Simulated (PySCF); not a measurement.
**NMR shielding calculation, with input and output: C$_{3}$H$_{8}$F$_{3}$NSi**

The run: NMR shielding calculation of C$_{3}$H$_{8}$F$_{3}$NSi, SMILES CN([SiH3])CC(F)(F)F. Method and program: GIAO OLYP/6-31G NMR shielding, non-relativistic, gas phase (PySCF 2.14.0).

The geometry comes from this level: GFN2-xTB. It belongs to a series of runs on one base structure; here: OLYP/6-31G; aux def2-universal-jkfit; guess huckel. Figures and captions count atoms from 1; the log counts them from 0 in places.

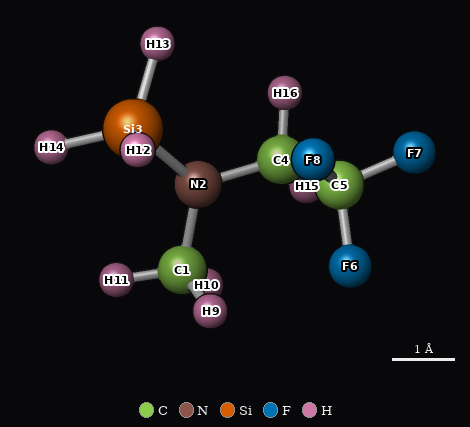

*The structure (ball-and-stick view, seen at a tilt; atoms are numbered from 1 in the order of the input).*

Bond lengths as drawn: C–C 1.53 Å, C–F 1.34 Å, C–H 1.09 to 1.10 Å, C–N 1.43 to 1.45 Å, H–Si 1.46 to 1.47 Å and N–Si 1.73 Å.

**Input file**
```
{"job": {"kind": "nmr", "xc": "OLYP", "basis": "6-31G", "pop": false, "scf": {"aux": "def2-universal-jkfit", "guess": "huckel"}}, "charge": 0, "multiplicity": 1}
C      0.579921     1.593006    -0.176798
N      0.611966     0.149573    -0.242168
Si     1.552761    -0.767553     0.886650
C     -0.503314    -0.435728    -0.912262
C     -1.786020    -0.497959    -0.077280
F     -2.306995     0.706981     0.198237
F     -2.747860    -1.183527    -0.719897
F     -1.601401    -1.110927     1.100040
H     -0.205490     1.970518     0.484335
H      0.417257     2.005258    -1.176045
H      1.537827     1.947304     0.194446
H      1.022092    -0.804957     2.253113
H      1.584737    -2.109933     0.309281
H      2.856861    -0.107830     0.869831
H     -0.749273     0.124445    -1.823269
H     -0.270667    -1.469727    -1.179626
```

The first line tells a small driver script what to run in PySCF; the rest is the geometry in Å.

Machine: 1 CPU thread, shared host.

Launch command:
```bash
OMP_NUM_THREADS=1 python <driver script> task.json out
```

**Output**
```
final grid: 134336 points
cycle   1  E = -755.0704842843  dE =  4.303e+00  |g| = 5.823e+00  |ddm| = 8.235e+00
cycle   2  E = -748.4809211599  dE =  6.590e+00  |g| = 5.679e+00  |ddm| = 1.836e+01
cycle   3  E = -755.7408032914  dE = -7.260e+00  |g| = 3.377e+00  |ddm| = 2.031e+01
cycle   4  E = -762.2957666812  dE = -6.555e+00  |g| = 1.023e+00  |ddm| = 1.414e+01
cycle   5  E = -762.4972692908  dE = -2.015e-01  |g| = 5.513e-01  |ddm| = 1.854e+00
cycle   6  E = -762.5594072214  dE = -6.214e-02  |g| = 2.201e-01  |ddm| = 6.640e-01
cycle   7  E = -762.5682859872  dE = -8.879e-03  |g| = 8.542e-02  |ddm| = 2.835e-01
cycle   8  E = -762.5695661240  dE = -1.280e-03  |g| = 3.079e-02  |ddm| = 1.012e-01
cycle   9  E = -762.5697628723  dE = -1.967e-04  |g| = 1.129e-02  |ddm| = 3.232e-02
cycle  10  E = -762.5697993703  dE = -3.650e-05  |g| = 2.891e-03  |ddm| = 1.724e-02
cycle  11  E = -762.5698008496  dE = -1.479e-06  |g| = 1.038e-03  |ddm| = 3.889e-03
cycle  12  E = -762.5698010652  dE = -2.157e-07  |g| = 2.909e-04  |ddm| = 1.494e-03
cycle  13  E = -762.5698010809  dE = -1.564e-08  |g| = 1.033e-04  |ddm| = 4.017e-04
cycle  14  E = -762.5698010840  dE = -3.094e-09  |g| = 1.886e-05  |ddm| = 1.540e-04
cycle  15  E = -762.5698010840  dE = -6.230e-11  |g| = 1.042e-05  |ddm| = 3.058e-05
converged SCF energy = -762.5698010840

GIAO shielding tensors (ppm)
atom      isotropic    diamagn.    paramagn.     s11        s22        s33       span
  0 C      156.788     243.698     -86.911    133.818    140.684    195.861     62.044
  1 N      259.476     326.452     -66.976    225.860    259.843    292.726     66.866
  2 Si     450.192     881.926    -431.734    400.518    416.322    533.737    133.219
  3 C      140.108     244.492    -104.384    118.853    134.418    167.052     48.199
  4 C       62.212     244.303    -182.091     56.574     64.007     66.056      9.482
  5 F      256.416     476.074    -219.658    182.050    254.758    332.440    150.389
  6 F      254.876     471.358    -216.482    174.170    252.956    337.501    163.331
  7 F      266.484     476.629    -210.145    184.149    268.217    347.086    162.937
  8 H       29.822      29.243       0.579     24.494     29.127     35.846     11.351
  9 H       30.601      29.903       0.698     26.714     27.628     37.461     10.747
 10 H       30.484      30.504      -0.020     25.233     28.914     37.303     12.070
 11 H       28.097      29.563      -1.466     23.490     26.844     33.956     10.466
 12 H       28.692      30.444      -1.751     24.817     26.986     34.273      9.455
 13 H       28.526      30.544      -2.017     24.030     26.895     34.654     10.625
 14 H       30.004      29.939       0.065     25.790     29.674     34.547      8.757
 15 H       29.796      30.335      -0.539     25.171     29.732     34.486      9.316
```

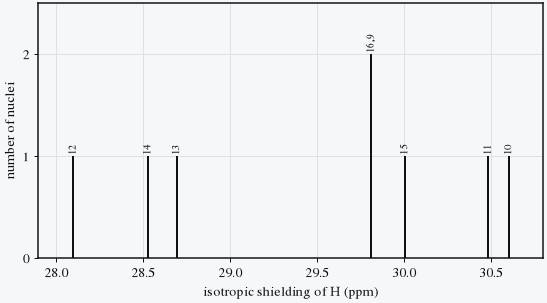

*Isotropic shieldings of the hydrogen nuclei in this fixed geometry, labelled by atom number; shielding grows to the right, so chemical shift grows to the left.*

The least shielded is H12 (28.1 ppm), the most shielded H10 (30.6 ppm).

**Summary**

```json
{"quantity": "outcome", "value": "converged"}
{"quantity": "total energy", "value": "−762.569801 hartree"}
{"quantity": "HOMO", "value": "−4.98 eV"}
{"quantity": "LUMO", "value": "0.16 eV"}
{"quantity": "dipole moment", "value": "1.80 D"}
{"quantity": "isotropic shielding, C", "value": "62.2 to 156.8 ppm"}
{"quantity": "isotropic shielding, N", "value": "259.5 ppm"}
{"quantity": "isotropic shielding, Si", "value": "450.2 ppm"}
{"quantity": "isotropic shielding, F", "value": "254.9 to 266.5 ppm"}
{"quantity": "isotropic shielding, H", "value": "28.1 to 30.6 ppm"}
{"quantity": "wall time", "value": "57 s"}
{"quantity": "peak memory", "value": "0.48 GiB"}
```

Settings chosen away from the usual ones: OLYP/6-31G; aux def2-universal-jkfit; guess huckel.

Hardware used: one thread of AMD EPYC. The machine was shared with other jobs.
